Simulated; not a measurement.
The crystal is PtSSe/PtSSe (1T multilayer).

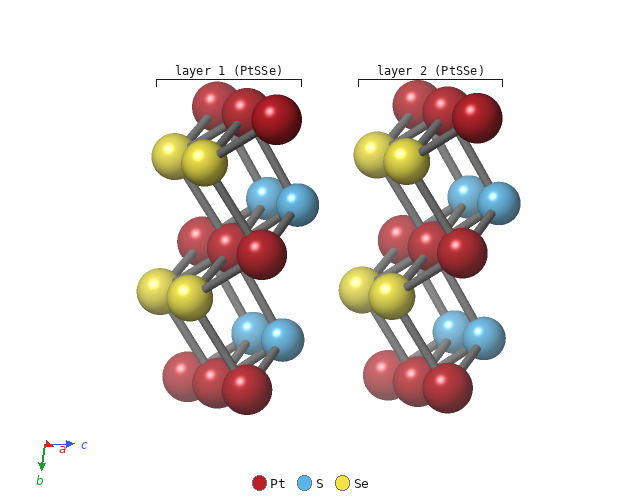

The structure (platinum red, sulfur blue, selenium yellow). 2×2×1 cells are drawn. Some periodic images of atoms are drawn too.

The cell holds 6 atoms: 2 Pt, 2 S and 2 Se. Cell: a = 3.621 Å, b = 3.621 Å, c = 37.500 Å, α = 90.0°, β = 90.0°, γ = 120.0°. Regions: layer 1 (PtSSe), 3 atoms (1 Pt, 1 S and 1 Se); layer 2 (PtSSe), 3 atoms (1 Pt, 1 S and 1 Se). Vacuum lies along c.

```xyz
6
Lattice="3.6213 0.0000 0.0000 -1.8106 3.1361 0.0000 0.0000 0.0000 37.5000" Properties=species:S:1:pos:R:3
Pt    0.0000    0.0000   16.5047
S     0.0000    2.0907   17.6700
Se    1.8106    1.0454   15.1834
Pt    0.0000    0.0000   21.1332
S     0.0000    2.0907   22.3166
Se    1.8106    1.0454   19.8474
```

The structure was relaxed with LDA. The runs that relaxed it are not among those shown. Spin-orbit coupling is left out unless a run names it.

Gaps computed with an electronic-structure code without a self-energy: LDA 0.24 eV and HSE06 0.77 eV.

Question: Estimate the G0W0@LDA gap with 6×6×1 mesh, 506 empty bands, screening to 65 eV, PAW set soft_1 files.

About 1.04 eV: on its mesh the run moves the gap from 0.50 eV by +0.54 eV. Among the scalar-relativistic levels given, HSE06 is nearest (−0.27 eV). Bands and cutoff are finite, so the gap is not at the basis limit. The miss can reach some tenths of an eV and take either sign; the mesh is an error of its own. The mesh in the plane is coarse for a sheet; gap and any exciton binding can still move on denser ones. The runs have no spin polarisation. For a closed low-spin shell that is the natural state; where a d or f shell is open it is a constraint, and the gap is then not the crystal's own. With d states at the gap, one-shot GW leans hard on its start. The many-body steps are scalar-relativistic: spin-orbit coupling is not in them.

Wall times of the underlying runs (PtSeS, 6 atoms, k-mesh 6×6×1, cutoff 420 eV), all on 4 threads of Arm Neoverse V2, shared host:

| run | level | empty bands | screening cutoff | frequencies | wall time |
| --- | --- | --- | --- | --- | --- |
| SCF and bands | LDA | – | – | – | 12 s |
| G0W0 | LDA | 506 | 65 eV | contour deformation | 11 min |
| SCF and bands | HSE06 | – | – | – | 3.1 min |

[Paths, hosts, dates, memory and timing lines, banners, echoed tables and standing remarks are left out of the program output.]

[Logs are printed without paths, hosts, clocks, repeated set-up lines and the standing remarks that a program may print on its own settings, such as how far it seeks lower states.]

[Runs of the session that timed out or met a known fault of the program may be left out.]

[Cells called generated may have been cut or substituted from an entry of the Crystallography Open Database or the Materials Project.]

[Hosts, paths, dates, database ids (printed as entryN), source tags and the programs' standing remarks are cut or masked in the printed files.]
